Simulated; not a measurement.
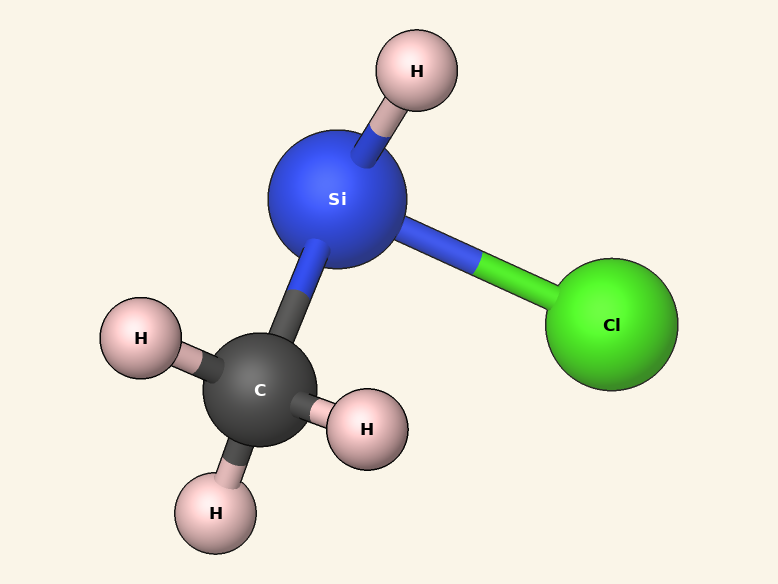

Figure made from data computed with an electronic-structure code.

Rendered structure (ball-and-stick style).

State: charge −1, singlet.

> Which formula does it have?

CH₄ClSi⁻, 7 atoms: 1 carbon, 4 hydrogen, 1 chlorine and 1 silicon.

> What is the point group of this geometry?

C1.

> How many atoms are distinct by symmetry?

7: 1 C, 1 Si, 1 Cl, 1 H, 1 H, 1 H, 1 H.

Timing: the PBE0-D4/def2-TZVPD run behind this (7 atoms in its input) took 22 s (wall time) on 2 threads of Arm Neoverse V1. The host was shared, so the time is rough. The program was a development build.
